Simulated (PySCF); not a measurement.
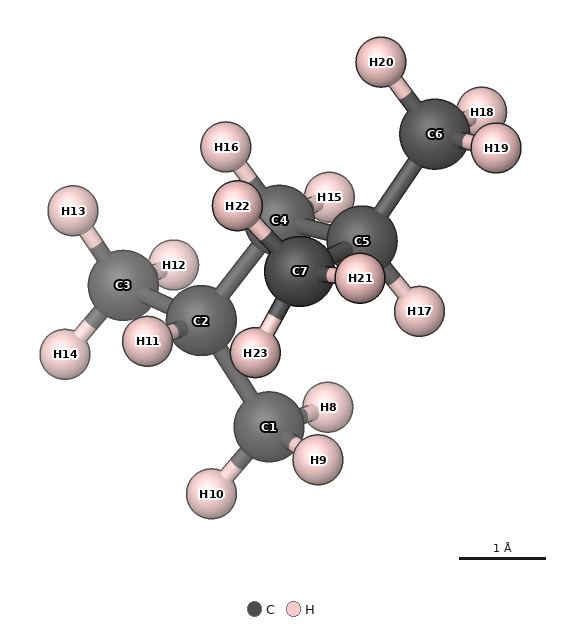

Figure 1. The structure (ball-and-stick view, seen at a tilt; atoms are numbered from 1 in the order of the input). Bond lengths as drawn: C–C 1.53 Å and C–H 1.09 Å.

## NMR shielding calculation, with input and output: C$_{7}$H$_{16}$

The run: NMR shielding calculation of C$_{7}$H$_{16}$ (2,4-dimethylpentane), SMILES CC(C)CC(C)C. Method and program: GIAO KT3/6-31++G** NMR shielding, non-relativistic, gas phase (PySCF 2.14.0).

The geometry comes from this level: GFN2-xTB. It belongs to a series of runs on one base structure; here: KT3/6-31++G**; grid level 4; level_shift 0.3. Figures and captions count atoms from 1; the log counts them from 0 in places.

## Input
```
{"job": {"kind": "nmr", "xc": "KT3", "basis": "6-31++G**", "pop": false, "scf": {"level_shift": 0.3}, "grid": 4}, "charge": 0, "multiplicity": 1}
C      1.928724    -0.898421     0.030245
C      1.061424     0.081987    -0.755469
C      1.932511     1.209744    -1.308376
C     -0.057643     0.679844     0.105179
C     -1.041208    -0.323427     0.718859
C     -2.071345     0.427909     1.561718
C     -1.755364    -1.152015    -0.346139
H      2.333056    -0.418640     0.919210
H      1.360234    -1.772062     0.337231
H      2.760819    -1.238282    -0.582732
H      0.613852    -0.446850    -1.602966
H      2.407554     1.755155    -0.495100
H      1.336187     1.909677    -1.889512
H      2.712411     0.809992    -1.952758
H      0.401464     1.251688     0.916376
H     -0.625587     1.383728    -0.509348
H     -0.491805    -1.000457     1.380597
H     -1.583944     1.007846     2.342231
H     -2.761034    -0.268259     2.033952
H     -2.647607     1.108446     0.938046
H     -2.506369    -1.790054     0.115209
H     -2.252316    -0.501090    -1.062693
H     -1.058767    -1.789473    -0.883680
```

The first line tells a small driver script what to run in PySCF; the rest is the geometry in Å.

Launch command:
```bash
OMP_NUM_THREADS=1 python <driver script> task.json out
```

## Output
```
final grid: 451584 points
cycle   1  E = -280.9048464117  dE =  9.562e-02  |g| = 3.166e-01  |ddm| = 4.502e+00
cycle   2  E = -280.9305229925  dE = -2.568e-02  |g| = 1.876e-01  |ddm| = 2.409e+00
cycle   3  E = -280.9396873523  dE = -9.164e-03  |g| = 3.283e-02  |ddm| = 5.688e-01
cycle   4  E = -280.9400637203  dE = -3.764e-04  |g| = 8.408e-03  |ddm| = 1.481e-01
cycle   5  E = -280.9400938306  dE = -3.011e-05  |g| = 2.715e-03  |ddm| = 5.081e-02
cycle   6  E = -280.9400976632  dE = -3.833e-06  |g| = 8.655e-04  |ddm| = 1.314e-02
cycle   7  E = -280.9400982340  dE = -5.708e-07  |g| = 3.922e-04  |ddm| = 5.159e-03
cycle   8  E = -280.9400983546  dE = -1.206e-07  |g| = 1.624e-04  |ddm| = 3.019e-03
cycle   9  E = -280.9400983797  dE = -2.506e-08  |g| = 7.563e-05  |ddm| = 1.728e-03
cycle  10  E = -280.9400983856  dE = -5.852e-09  |g| = 3.419e-05  |ddm| = 9.527e-04
cycle  11  E = -280.9400983869  dE = -1.384e-09  |g| = 1.697e-05  |ddm| = 4.721e-04
cycle  12  E = -280.9400983873  dE = -3.462e-10  |g| = 8.678e-06  |ddm| = 2.429e-04
level shift removed, Fock matrix diagonalised once more
converged SCF energy = -280.9400983873

GIAO shielding tensors (ppm)
atom      isotropic    diamagn.    paramagn.     s11        s22        s33       span
  0 C      174.584     246.883     -72.299    161.127    167.598    195.028     33.900
  1 C      165.033     249.336     -84.303    159.652    165.589    169.858     10.206
  2 C      169.652     242.225     -72.573    151.058    161.154    196.744     45.686
  3 C      145.998     263.291    -117.293    126.742    139.404    171.848     45.106
  4 C      165.046     249.376     -84.330    159.666    165.612    169.860     10.194
  5 C      169.662     242.246     -72.584    151.004    161.203    196.778     45.774
  6 C      174.550     246.911     -72.361    161.073    167.581    194.997     33.924
  7 H       31.642      30.981       0.662     28.515     29.525     36.887      8.372
  8 H       30.611      30.182       0.429     25.337     30.680     35.816     10.479
  9 H       31.052      31.244      -0.192     26.918     28.659     37.580     10.663
 10 H       30.063      31.606      -1.543     26.057     30.112     34.021      7.964
 11 H       31.323      29.096       2.227     28.295     29.347     36.328      8.032
 12 H       30.960      28.536       2.423     26.656     29.003     37.220     10.564
 13 H       30.870      29.802       1.068     26.661     28.388     37.561     10.900
 14 H       30.817      36.688      -5.871     26.573     32.080     33.798      7.225
 15 H       30.823      36.695      -5.873     26.581     32.084     33.804      7.223
 16 H       30.064      31.623      -1.559     26.058     30.111     34.025      7.967
 17 H       30.961      28.546       2.415     26.659     28.998     37.227     10.568
 18 H       30.874      29.807       1.067     26.662     28.395     37.564     10.902
 19 H       31.328      29.106       2.222     28.296     29.358     36.330      8.034
 20 H       31.049      31.247      -0.198     26.912     28.659     37.575     10.663
 21 H       31.637      30.982       0.656     28.502     29.535     36.875      8.372
 22 H       30.611      30.186       0.425     25.339     30.678     35.815     10.476
```

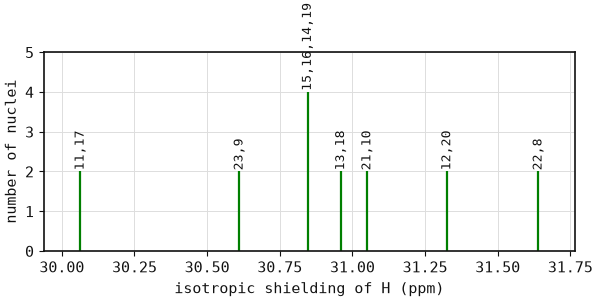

Figure 2. Isotropic shieldings of the hydrogen nuclei in this fixed geometry, labelled by atom number; shielding grows to the right, so chemical shift grows to the left. The least shielded is H11 (30.1 ppm), the most shielded H8 (31.6 ppm).

## Key numbers

| quantity | value |
| --- | --- |
| outcome | converged |
| total energy | −280.940098 hartree |
| HOMO | −7.27 eV |
| LUMO | −0.69 eV |
| dipole moment | 0.13 D |
| isotropic shielding, C | 146.0 to 174.6 ppm |
| isotropic shielding, H | 30.1 to 31.6 ppm |
| hardware | 1 CPU thread, shared host |
| wall time | 1.8 min |
| peak memory | 0.82 GiB |

## Remarks

Settings chosen away from the usual ones: KT3/6-31++G**; grid level 4; level_shift 0.3.

Hardware: one thread of Arm Neoverse V1. The machine was shared with other jobs.
